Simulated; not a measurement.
# Mo(100) with 4 thermally displaced layers, 2x2: scattering by thermal displacements, part 2 of 3

Aim: the resistivity of Mo at 80 K from frozen thermal displacements between perfect leads. The measured value for the pure metal at this temperature is 0.482 µΩ cm (CRC Handbook of Chemistry and Physics, 84th ed., 2003, Electrical Resistivity of Pure Metals).

unnamed code; plane-wave DFT, PBE, PAW files; ballistic transport by layer matching (Landauer), zero bias; PAW set soft_1.

So far, open channels per spin nearest the Fermi level: step 2 (with 4 displaced layers) 6.78.

**3. With 8 displaced layers**

System of this step: Mo(100) with 8 thermally displaced layers, 2x2. The cell holds 72 atoms: 72 Mo. Cell: a = 6.294 Å, b = 6.294 Å, c = 28.323 Å, α = 90.0°, β = 90.0°, γ = 90.0°. It derives from Mo. Regions: lead, 40 atoms (40 Mo); scattering region, 32 atoms (32 Mo). The structure is stacked along c, and the current runs across the ab planes.

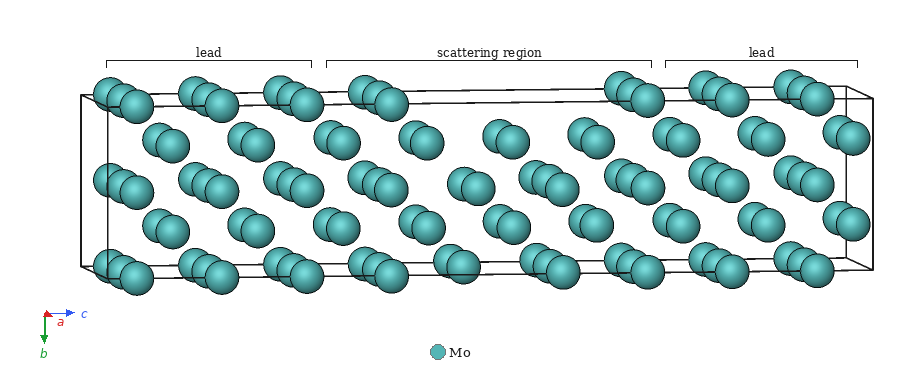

The cell of this step (molybdenum teal). Some periodic images of atoms are drawn too.

Contents of input.yaml:

```yaml
crystal:
  lattice:
    - [6.294, 0.0, 0.0]
    - [0.0, 6.294, 0.0]
    - [0.0, 0.0, 28.323]
  atoms:
    - { symbol: Mo, position: [0.0, 0.0, 0.0277777778] }
    - { symbol: Mo, position: [0.0, 0.5, 0.0277777778] }
    - { symbol: Mo, position: [0.5, 0.0, 0.0277777778] }
    - { symbol: Mo, position: [0.5, 0.5, 0.0277777778] }
    - { symbol: Mo, position: [0.25, 0.25, 0.0833333333] }
    - { symbol: Mo, position: [0.25, 0.75, 0.0833333333] }
    - { symbol: Mo, position: [0.75, 0.25, 0.0833333333] }
    - { symbol: Mo, position: [0.75, 0.75, 0.0833333333] }
    - { symbol: Mo, position: [0.0, 0.0, 0.1388888889] }
    - { symbol: Mo, position: [0.0, 0.5, 0.1388888889] }
    - { symbol: Mo, position: [0.5, 0.0, 0.1388888889] }
    - { symbol: Mo, position: [0.5, 0.5, 0.1388888889] }
    - { symbol: Mo, position: [0.25, 0.25, 0.1944444444] }
    - { symbol: Mo, position: [0.25, 0.75, 0.1944444444] }
    - { symbol: Mo, position: [0.75, 0.25, 0.1944444444] }
    - { symbol: Mo, position: [0.75, 0.75, 0.1944444444] }
    - { symbol: Mo, position: [0.0, 0.0, 0.25] }
    - { symbol: Mo, position: [0.0, 0.5, 0.25] }
    - { symbol: Mo, position: [0.5, 0.0, 0.25] }
    - { symbol: Mo, position: [0.5, 0.5, 0.25] }
    - { symbol: Mo, position: [0.2526720111, 0.2462598723, 0.3071144098] }
    - { symbol: Mo, position: [0.2541609955, 0.7531760961, 0.3060074764] }
    - { symbol: Mo, position: [0.7548380813, 0.2432568464, 0.306246227] }
    - { symbol: Mo, position: [0.7530515603, 0.7410509172, 0.3059459647] }
    - { symbol: Mo, position: [0.9987322409, 0.003956462, 0.3606171657] }
    - { symbol: Mo, position: [0.9999076556, 0.5017356873, 0.3601253159] }
    - { symbol: Mo, position: [0.5030303981, 0.9994686234, 0.3616651545] }
    - { symbol: Mo, position: [0.4973581954, 0.5054989, 0.3617919639] }
    - { symbol: Mo, position: [0.2490987476, 0.2531992858, 0.4180838924] }
    - { symbol: Mo, position: [0.2590678337, 0.7420337629, 0.4176601908] }
    - { symbol: Mo, position: [0.7523544113, 0.2495248294, 0.4155341677] }
    - { symbol: Mo, position: [0.7563645227, 0.743612446, 0.4173044809] }
    - { symbol: Mo, position: [0.0065907123, 0.9919016674, 0.4718818894] }
    - { symbol: Mo, position: [0.9933720843, 0.501235525, 0.4739258957] }
    - { symbol: Mo, position: [0.510244261, 0.990998288, 0.471575404] }
    - { symbol: Mo, position: [0.5035617, 0.5079955808, 0.4726960846] }
    - { symbol: Mo, position: [0.2462226023, 0.2515042295, 0.5277590812] }
    - { symbol: Mo, position: [0.2489685617, 0.7462817369, 0.5282134454] }
    - { symbol: Mo, position: [0.7515586419, 0.2495292675, 0.5275283786] }
    - { symbol: Mo, position: [0.7434951044, 0.7475387336, 0.5291350348] }
    - { symbol: Mo, position: [0.999035298, 0.9927115262, 0.5848345828] }
    - { symbol: Mo, position: [0.0026844709, 0.5106721996, 0.5834036596] }
    - { symbol: Mo, position: [0.4976642386, 0.9926712925, 0.5848226528] }
    - { symbol: Mo, position: [0.513008163, 0.4958440134, 0.5826053591] }
    - { symbol: Mo, position: [0.2530182083, 0.2457963727, 0.6385845105] }
    - { symbol: Mo, position: [0.2482289452, 0.7509717927, 0.6401205607] }
    - { symbol: Mo, position: [0.7501117173, 0.2546519863, 0.6384165135] }
    - { symbol: Mo, position: [0.7516594815, 0.7391752238, 0.6372576959] }
    - { symbol: Mo, position: [0.0040293151, 0.9970123661, 0.6950968493] }
    - { symbol: Mo, position: [0.0027456201, 0.5066940424, 0.6953577867] }
    - { symbol: Mo, position: [0.5051485231, 0.9994346634, 0.693658873] }
    - { symbol: Mo, position: [0.4962964806, 0.4975292755, 0.6931733856] }
    - { symbol: Mo, position: [0.25, 0.25, 0.75] }
    - { symbol: Mo, position: [0.25, 0.75, 0.75] }
    - { symbol: Mo, position: [0.75, 0.25, 0.75] }
    - { symbol: Mo, position: [0.75, 0.75, 0.75] }
    - { symbol: Mo, position: [0.0, 0.0, 0.8055555556] }
    - { symbol: Mo, position: [0.0, 0.5, 0.8055555556] }
    - { symbol: Mo, position: [0.5, 0.0, 0.8055555556] }
    - { symbol: Mo, position: [0.5, 0.5, 0.8055555556] }
    - { symbol: Mo, position: [0.25, 0.25, 0.8611111111] }
    - { symbol: Mo, position: [0.25, 0.75, 0.8611111111] }
    - { symbol: Mo, position: [0.75, 0.25, 0.8611111111] }
    - { symbol: Mo, position: [0.75, 0.75, 0.8611111111] }
    - { symbol: Mo, position: [0.0, 0.0, 0.9166666667] }
    - { symbol: Mo, position: [0.0, 0.5, 0.9166666667] }
    - { symbol: Mo, position: [0.5, 0.0, 0.9166666667] }
    - { symbol: Mo, position: [0.5, 0.5, 0.9166666667] }
    - { symbol: Mo, position: [0.25, 0.25, 0.9722222222] }
    - { symbol: Mo, position: [0.25, 0.75, 0.9722222222] }
    - { symbol: Mo, position: [0.75, 0.25, 0.9722222222] }
    - { symbol: Mo, position: [0.75, 0.75, 0.9722222222] }
kpoints:
  mp_grid: { grid: [4, 4, 1] }
hamiltonian:
  xc: pbe
  pseudopotentials: { kind: paw, paw: { folder: soft_1 } }
scf:
  occupations: { method: fermi_dirac, width: 0.1 }
output:
  transmission: { leads: [[0, 4]], kmesh: [8, 8], e_range: [-0.05, 0.05], de: 0.05 }
  write_potential: true
  write_density: true
  volumetric_format: npy
```

The run is started by

```
$ dft run input.yaml --threads 4 --pin off --max-ram 15360MiB --backend cpu --events-out ev --progress --plain --runs-dir out
```

Numbers of over 12 decimals in the logs are rounded to 6 here.

The log of the run:

```text
[...]
Crystal: 72 atoms, lattice volume = 1122.000 Å³
Basis set: ecut = 420 eV, 21955 PW (Γ)
Bands: 605, of which v1, the nominal top of the filled ones, is band 504 counted from 1 (503 counted from 0)
Symmetry: 1 space group operations
[...]
k-points: 10 of 16 (time reversal used)
[...]
SCF iter   1: F=—  HF=-356880.145287 eV  |F-HF|=—  |Δ(HF+E_count)|=         —  Δρ=1.06e-1  dr2=1.27e2  ethr=3.10e-3  ⟨swp⟩=4.4  Hψ=21489  notcnv=0
[...]
SCF iter   8: F=-356835.811256 eV  HF=-356835.811256 eV  |F-HF|=1.04e-8  |Δ(HF+E_count)|=   8.32e-9  Δρ=8.52e-7  dr2=1.53e-8  ethr=9.92e-12  ⟨swp⟩=6.2  Hψ=13772  notcnv=0
SCF 1 converged in 8 iterations: F = -356835.811256 eV  dr2 = 1.53e-8
[...]
transmission: 192 of 1904 steps passed
transmission: 381 of 1904 steps passed
[...]
transmission: 1904 of 1904 steps passed
SCF converged after 8 iterations
Free energy (F): -356835.811256 eV
[...]
Internal energy: -356834.168628 eV  (E = F + TS)
E sigma→0 (E₀):  -356834.989942 eV
Entropy (-TS):   -1.642629 eV (-22.814 meV/atom)
Fermi energy:    21.107977 eV
[...]
--- Band table (eV; the first three rows and the last of 10) ---
  k-point 0: bands = [... 500 lower, 20.9346, 20.9362, 20.9482, 20.9684, 20.9737, 20.9960, 21.0073, 21.0183, ... 97 higher]
  k-point 1: bands = [... 500 lower, 21.0609, 21.0709, 21.0978, 21.1211, 21.1331, 21.1456, 21.1579, 21.1682, ... 97 higher]
  k-point 2: bands = [... 500 lower, 20.9598, 21.0082, 21.0259, 21.0919, 21.1846, 21.2602, 21.2944, 21.3053, ... 97 higher]
  k-point 9: bands = [... 500 lower, 20.3630, 20.3721, 20.3959, 20.3984, 21.4172, 21.4390, 21.4677, 21.4847, ... 97 higher]
--- Transmission ---
  basis      : 349 plane waves across, 56 finite elements along
  points     : 34, standing for a mesh of 8 x 8
[...]
channels       : 6.593750e0 a spin
[...]
slowest decay  : 0.0395 /Å at (0.3750, 0.5000)
  junction   : crystal 0 to crystal 0, 0.70 to 27.45 Å
    transmission   : 6.074485e0 a spin
[...]
```

The job ended after 9.7 min (4 threads of Intel Xeon Platinum 8488C (Sapphire Rapids), shared host; peak memory 8 GiB).

Numbers from this step:

```yaml
free_energy: -356835.8113 eV
energy_at_zero_smearing: -356834.9899 eV
fermi_energy: 21.11 eV
transmission_per_spin_nearest_the_fermi_level: 6.074
open_channels_per_spin_nearest_the_fermi_level: 6.594
step_of_the_lead_s_potential: 2.2 meV
```

Per spin. Table of transmission, zone mean by energy, zero at the Fermi level:

```
energy (eV)  transmission, zone mean
    -0.0500                     6.05
     0.0000                     6.07
     0.0500                     6.01
```

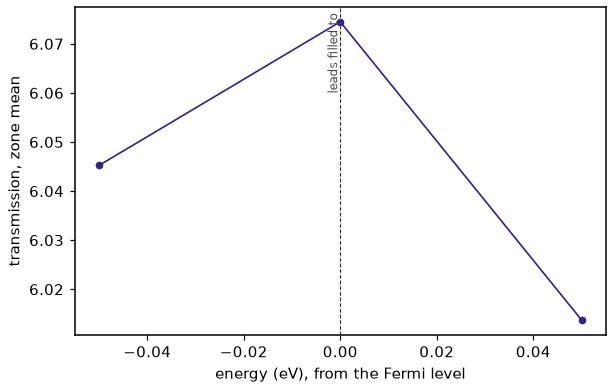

Transmission, zone mean against energy.

Over the solved energies the transmission per spin lies between 6.01 and 6.07, out of 6.59 channels of the lead on average (up to 6.66).

(Part 2 of 3 ends here.)

[Logs are printed without paths, hosts, clocks, repeated set-up lines and the standing remarks that a program may print on its own settings, such as how far it seeks lower states.]

[Hosts, paths, dates, database ids (printed as entryN), source tags and the programs' standing remarks are cut or masked in the printed files.]
